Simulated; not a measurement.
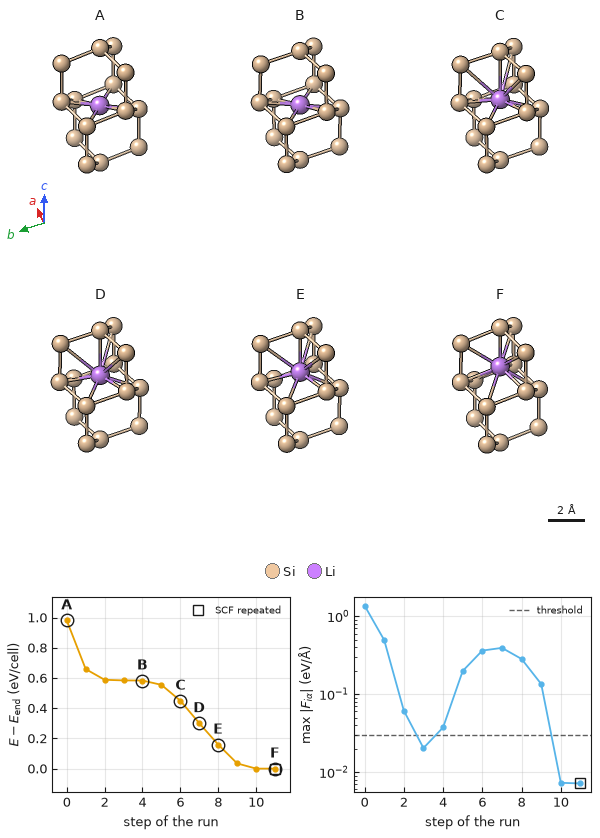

Frames of a relaxation of a defect cell of composition LiSi16 (cell charge +1), marked on the history of the run. A ball-and-stick model of the atoms within 4.2 Å of the atom that moves most (axes of the conventional cell (3 times the calculation's cell) (origin shifted)), seen from a free direction. Lengths and directions refer to the drawn axes.

It is an interstitial Li in diamond Si. The run was meant to prepare an end point of a later path (interstitial hop) calculation, from a guessed geometry; whether the relaxed structure still is that end point isn't judged here.

Theory: DFT PBEsol, scalar-relativistic, plane waves, PAW. Set-up: plane-wave cutoff 420 eV; k-point mesh 2 × 2 × 2; occupations gaussian; smearing width 0.05 eV; no spin polarisation; atoms relaxed in a fixed cell; force threshold 0.03 eV/Å; at most 60 steps.

Question: What happens along the run?

Answer: The atom that moves furthest is the Li atom (1.09 Å along +c). Largest moves by element: Li 1.09 Å, Si 0.10 Å. The cell stays as it was. Some distances before and after: Li–Si 3.524 → 2.397 Å, Li–Si 3.544 → 2.743 Å, Li–Si 3.522 → 2.743 Å, Li–Si 2.221 → 2.729 Å. New near contacts form: Li–Si (3.52 → 2.40 Å). Among the angles between lasting bonds that change: Si–Li–Si 179.2° → 125.8°, Si–Li–Si 178.3° → 125.8°, Si–Li–Si 118.1° → 90.4°. The energy falls by 0.981 eV per cell of the calculation in 10 accepted moves (11 points after the start). Largest force component: 1.4 eV/Å at the start, 0.0072 eV/Å at the end. 1 step only repeated the SCF at the same geometry. The forces were under the threshold at step 3 (counted from 0), but the run went on from there. From step 0 to 4: Si atoms move most (0.21 Å), energy −0.398 eV per cell of the calculation. From step 4 to 6: the Li atom moves most (0.33 Å), energy −0.134 eV per cell of the calculation. From step 6 to 7: the Li atom moves most (0.20 Å), energy −0.149 eV per cell of the calculation. From step 7 to 8: the Li atom moves most (0.20 Å), energy −0.141 eV per cell of the calculation. From step 8 to 11: the Li atom moves most (0.34 Å), energy −0.159 eV per cell of the calculation.

| step | E − E(0), meV/atom | largest force component, eV/Å | note |
| --- | --- | --- | --- |
| 0 | 0.00 | 1.3698 |  |
| 1 | -18.93 | 0.4951 |  |
| 2 | -23.10 | 0.0615 |  |
| 3 | -23.34 | 0.0204 |  |
| 4 | -23.39 | 0.0375 |  |
| 5 | -25.07 | 0.1986 |  |
| 6 | -31.26 | 0.3630 |  |
| 7 | -40.03 | 0.3933 |  |
| 8 | -48.35 | 0.2833 |  |
| 9 | -55.65 | 0.1352 |  |
| 10 | -57.68 | 0.0073 |  |
| 11 | -57.68 | 0.0072 | same geometry, SCF repeated |

Limits of the set-up: the periodic images lie only 7.7 Å apart, so the values are limited by the cell's size; the cell is charged, on a uniform background, and energies carry no finite-size correction.

The PBEsol relaxation behind this (17 atoms in its input) needed 42 s of wall time on one thread of AMD EPYC 7B13 (Zen 3), with a peak memory of 0.63 GiB. Launch command: `dft run input.yaml --threads 1 --pin off --max-ram 3072MiB --backend cpu --events-out ev --progress --plain --runs-dir out`. The host was shared, and the program was a development build.
